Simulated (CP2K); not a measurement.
# One shape, several levels: SiH2Se2F2 (SMILES F[Si](F)([SeH])[SeH])

Aim: a comparison of 3 runs (PM3, GFN2-xTB, GFN0-xTB) of SiH2Se2F2. 

The results are computed with CP2K 2026.2.

2 further runs of the same task are left out: 1 that didn't finish, 1 set aside as unsound or not needed.

## (1) The structure to begin with

The species is SiH2Se2F2 (7 atoms), meant as a singlet with charge 0. As SMILES, `F[Si](F)([SeH])[SeH]`. The shape comes from a force field and isn't a relaxed structure. This is one conformer, not always the lowest.

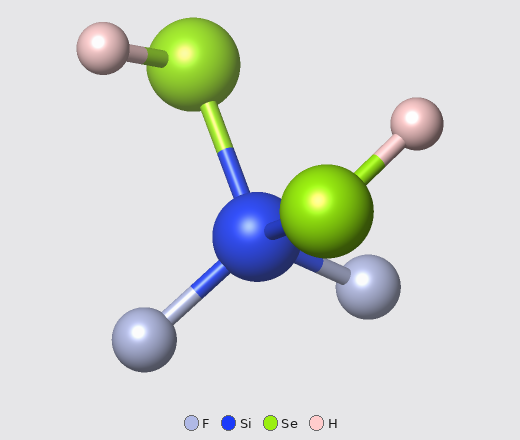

The structure, seen from a chosen angle (fluorine light blue, silicon blue, selenium green, hydrogen pink).

## (2) A single-point energy at PM3 (run 1)

molecule.xyz reads:

```xyz
7

F      1.231200    -0.668100     1.672100
Si     0.247600    -0.558600     0.255500
F      0.049900    -2.105600    -0.396200
Se    -1.733400     0.302200     0.746000
Se     1.279300     0.781700    -1.290700
H     -1.167300     1.618400     1.229300
H      0.153900     0.561800    -2.261600
```

calc.inp reads:

```
&GLOBAL
  PROJECT calc
  RUN_TYPE ENERGY
  PRINT_LEVEL MEDIUM
&END GLOBAL

&FORCE_EVAL
  METHOD QUICKSTEP
  &DFT
    CHARGE 0
    MULTIPLICITY 1
    &QS
      METHOD PM3
      EPS_DEFAULT 1.0E-10
      &SE
        &COULOMB
          CUTOFF [angstrom] 50
          RC_RANGE [angstrom] 0
        &END COULOMB
        &EXCHANGE
          CUTOFF [angstrom] 50
          RC_RANGE [angstrom] 0
        &END EXCHANGE
      &END SE
    &END QS
    &POISSON
      PERIODIC NONE
      POISSON_SOLVER ANALYTIC
    &END POISSON
    &SCF
      SCF_GUESS ATOMIC
      EPS_SCF 1.0E-08
      MAX_SCF 150
      &DIAGONALIZATION
        ALGORITHM STANDARD
      &END DIAGONALIZATION
      &MIXING
        METHOD DIRECT_P_MIXING
        ALPHA 0.4
      &END MIXING
    &END SCF
    &PRINT
      &MOMENTS
        PERIODIC F
        REFERENCE COM
        MAX_MOMENT 1
      &END MOMENTS
      &MO ON
        ENERGIES T
        OCCUPATION_NUMBERS T
        NDIGITS 6
        &EACH
          QS_SCF 0
        &END EACH
        ADD_LAST NUMERIC
      &END MO
      &HIRSHFELD OFF
      &END HIRSHFELD
    &END PRINT
  &END DFT
  &SUBSYS
    &CELL
      ABC [angstrom] 13 13.7 13.9
      PERIODIC NONE
    &END CELL
    &TOPOLOGY
      COORD_FILE_NAME molecule.xyz
      COORD_FILE_FORMAT XYZ
      &CENTER_COORDINATES
      &END CENTER_COORDINATES
    &END TOPOLOGY
  &END SUBSYS
&END FORCE_EVAL
```

Run with:

```console
$ OMP_NUM_THREADS=1 cp2k.psmp -i calc.inp -o calc.out
```

Standard output:

```text
CP2K| version string:                                       CP2K version 2026.2
[...]
 GLOBAL| Method name                                                        CP2K
[...]
 GLOBAL| Run type                                                         ENERGY
[...]
                             - Atoms:                                          7
[...]
                             - Spherical basis functions:                     22
[...]
 Number of electrons:                                                         32
[...]
     1 P_Mix/Diag. 0.40E+00    0.0     0.73905330       -47.4935584285 -4.75E+01
[...]
    45 DIIS/Diag.  0.48E-08    0.0     9.5582E-09       -50.5988822325 -4.26E-14
  *** SCF run converged in    45 steps ***
  Core-core repulsion energy [eV]:                           1806.37097124340903
  Core Hamiltonian energy [eV]:                             -2343.79337131975535
  Two-electron integral energy [eV]:                        -1678.88641412863240
  Electronic energy [eV]:                                   -3183.23657838407144
  Total energy [eV]:                                        -1376.86560714066263
  Atomic reference energy [eV]:                              1370.08540172189396
  Heat of formation [kcal/mol]:                              -156.35526375761370
[...]
 SE_DIPOLE| Moment [Debye]          0.47976249      -0.58555497       0.18398350
 SE_DIPOLE| Derivative [a.u.]       0.00000000       0.00000000       0.00000000
 ENERGY| Total FORCE_EVAL ( QS ) energy [hartree]            -50.598882232478644
[...]
```

Wall time 0.3 s (1 thread of Arm Neoverse V1, shared host).

## (3) Energy and forces at GFN2-xTB (run 2)

run.inp reads:

```
&GLOBAL
 PROJECT_NAME run
 RUN_TYPE ENERGY_FORCE
 PRINT_LEVEL MEDIUM
&END

&FORCE_EVAL
 METHOD QS
 &DFT
  &QS
   METHOD XTB
   EPS_DEFAULT 1.0E-10
   &XTB
    GFN_TYPE TBLITE
    &TBLITE
     METHOD GFN2
    &END
    CHECK_ATOMIC_CHARGES F
   &END
  &END
  # isolated system
  &POISSON
   PERIODIC NONE
   POISSON_SOLVER ANALYTIC
  &END
  &SCF
   SCF_GUESS ATOMIC
   EPS_SCF 1.0E-06
   MAX_SCF 150
   ADDED_MOS 2
   &DIAGONALIZATION
    ALGORITHM STANDARD
   &END
   &MIXING
    METHOD DIRECT_P_MIXING
    ALPHA 0.4
   &END
   &SMEAR ON
    METHOD FERMI_DIRAC
    ELECTRONIC_TEMPERATURE [K] 300
   &END
  &END
  # extra output
  &PRINT
   &MOMENTS
    PERIODIC F
    REFERENCE COM
    MAX_MOMENT 1
   &END
   &MO ON
    ENERGIES T
    OCCUPATION_NUMBERS T
    NDIGITS 6
    &EACH
     QS_SCF 0
    &END
    ADD_LAST NUMERIC
   &END
   &HIRSHFELD OFF
   &END
  &END
 &END
 &SUBSYS
  # box in angstrom
  &CELL
   ABC 19 19.7 19.9
   PERIODIC NONE
  &END
  &COORD
   UNIT bohr
   F      2.3266308    -1.2625260     3.1598111
   Si     0.4678962    -1.0556010     0.4828250
   F      0.0942973    -3.9790073    -0.7487095
   Se    -3.2756513     0.5710752     1.4097357
   Se     2.4175266     1.4771989    -2.4390695
   H     -2.2058773     3.0583328     2.3230403
   H      0.2908289     1.0616481    -4.2738046
  &END
  &TOPOLOGY
   &CENTER_COORDINATES
   &END
  &END
 &END
 &PRINT
  &FORCES ON
  &END
 &END
&END
```

Run with:

```console
$ OMP_NUM_THREADS=1 cp2k.psmp run.inp > run.out
```

Standard output:

```text
CP2K| version string:                                       CP2K version 2026.2
[...]
 GLOBAL| Method name                                                        CP2K
[...]
 GLOBAL| Run type                                                   ENERGY_FORCE
[...]
                             - Atoms:                                          7
[...]
                             - Spherical basis functions:                     37
[...]
 Number of electrons:                                                         32
[...]
  *** SCF run converged in    22 steps ***
[...]
  Fermi energy:                                                -0.29246517621392
[...]
 TB_DIPOLE| Moment [Debye]         -1.42075373       2.09138055      -0.82702172
 TB_DIPOLE| Derivative [a.u.]       0.00000000       0.00000000       0.00000000
[...]
 ENERGY| Total FORCE_EVAL ( QS ) energy [hartree]            -18.698347259420107
 FORCES| Atomic forces [hartree/bohr]
 FORCES|   Atom     x               y               z               |f|
 FORCES|      1 -2.64588138E-02 -6.22233023E-04 -4.16006546E-02   4.93058867E-02
 FORCES|      2  2.99455667E-02 -2.91551796E-02  1.26705059E-02   4.36726823E-02
 FORCES|      3  5.65621203E-03  3.63998948E-02  2.01627201E-02   4.19938134E-02
 FORCES|      4 -6.58770367E-03  1.36122396E-02  1.11263097E-02   1.87746019E-02
 FORCES|      5 -8.47108586E-03 -7.99064039E-03 -5.64925264E-03   1.29430941E-02
 FORCES|      6 -5.44111229E-03 -1.50411828E-02 -5.97665173E-03   1.70752233E-02
 FORCES|      7  1.13569370E-02  2.79710142E-03  9.26702314E-03   1.49225169E-02
 FORCES| Sum     4.68375339E-17 -4.85722573E-17 -1.70002901E-16
 FORCES| Total atomic force                                       1.82904360E-16
[...]
```

Wall time 0.38 s (1 thread of Arm Neoverse V1, shared host).

## (4) The energy at GFN0-xTB (run 3)

qs.inp reads:

```
&GLOBAL
   PROJECT qs
   RUN_TYPE ENERGY
   PRINT_LEVEL MEDIUM
&END GLOBAL

&FORCE_EVAL
   METHOD QS
   &DFT
      &QS
         METHOD XTB
         EPS_DEFAULT 1.0E-10
         &XTB
            GFN_TYPE 0
            CHECK_ATOMIC_CHARGES F
         &END XTB
      &END QS
      &POISSON
         PERIODIC NONE
         POISSON_SOLVER ANALYTIC
      &END POISSON
      &SCF
         SCF_GUESS ATOMIC
         EPS_SCF 1.0E-06
         MAX_SCF 150
         ADDED_MOS 2
         &DIAGONALIZATION
            ALGORITHM STANDARD
         &END DIAGONALIZATION
         &MIXING
            METHOD DIRECT_P_MIXING
            ALPHA 0.4
         &END MIXING
         &SMEAR ON
            METHOD FERMI_DIRAC
            ELECTRONIC_TEMPERATURE [K] 300
         &END SMEAR
      &END SCF
      &PRINT
         &MOMENTS
            PERIODIC F
            REFERENCE COM
            MAX_MOMENT 1
         &END MOMENTS
         &MO ON
            ENERGIES T
            OCCUPATION_NUMBERS T
            NDIGITS 6
            &EACH
               QS_SCF 0
            &END EACH
            ADD_LAST NUMERIC
         &END MO
         &HIRSHFELD OFF
         &END HIRSHFELD
      &END PRINT
   &END DFT
   &SUBSYS
      &CELL
         ABC 13 13.7 13.9
         PERIODIC NONE
      &END CELL
      &COORD
         F      1.231200    -0.668100     1.672100
         Si     0.247600    -0.558600     0.255500
         F      0.049900    -2.105600    -0.396200
         Se    -1.733400     0.302200     0.746000
         Se     1.279300     0.781700    -1.290700
         H     -1.167300     1.618400     1.229300
         H      0.153900     0.561800    -2.261600
      &END COORD
      &TOPOLOGY
         &CENTER_COORDINATES
         &END CENTER_COORDINATES
      &END TOPOLOGY
   &END SUBSYS
&END FORCE_EVAL
```

Run with:

```console
$ OMP_NUM_THREADS=1 cp2k.psmp -i qs.inp -o qs.out
```

Standard output:

```text
CP2K| version string:                                       CP2K version 2026.2
[...]
 GLOBAL| Method name                                                        CP2K
[...]
 GLOBAL| Run type                                                         ENERGY
[...]
                             - Atoms:                                          7
[...]
                             - Spherical basis functions:                     39
[...]
 Number of electrons:                                                         32
[...]
  Fermi energy:                                                -0.27768308515772
[...]
 TB_DIPOLE| Moment [Debye]         -0.86268331       0.27634277      -0.04414083
 TB_DIPOLE| Derivative [a.u.]       0.00000000       0.00000000       0.00000000
[...]
 ENERGY| Total FORCE_EVAL ( QS ) energy [hartree]            -17.191765144883011
[...]
```

Run time: 0.24 s. Hardware: 1 thread of Arm Neoverse V1, shared host.

## (5) Overview of the runs

| run | level | task | SCF convergence threshold | energy (Eh) | dipole moment (D) | HOMO energy (eV) | wall time |
| --- | --- | --- | --- | --- | --- | --- | --- |
| 1 | PM3 | energy | 1e-08 | -50.598882 | 0.78 | -9.54 | 0.3 s |
| 2 | GFN2-xTB | gradient | 1e-06 | -18.698347 | 2.66 | -11.01 | 0.38 s |
| 3 | GFN0-xTB | energy | 1e-06 | -17.191765 | 0.91 | -11.05 | 0.24 s |

## (6) What came out

```
                                        quantity         value
                             run 3: total energy  -17.19177 Eh
run 3: dipole moment (from atomic charges alone)        0.91 D
                              run 3: HOMO energy     -11.05 eV
                              run 3: LUMO energy      -6.68 eV
                            run 3: HOMO–LUMO gap       4.37 eV
                        run 3: dispersion energy  -5.38 kJ/mol
```

**Reading.** The dipole moment (its size) runs from 0.78 D (PM3) to 2.66 D (GFN2-xTB). Some of these are taken from atomic charges alone. Force-field and semi-empirical energies have zeros of their own, so their totals don't compare. All runs together took 0.92 s, the longest 0.38 s.
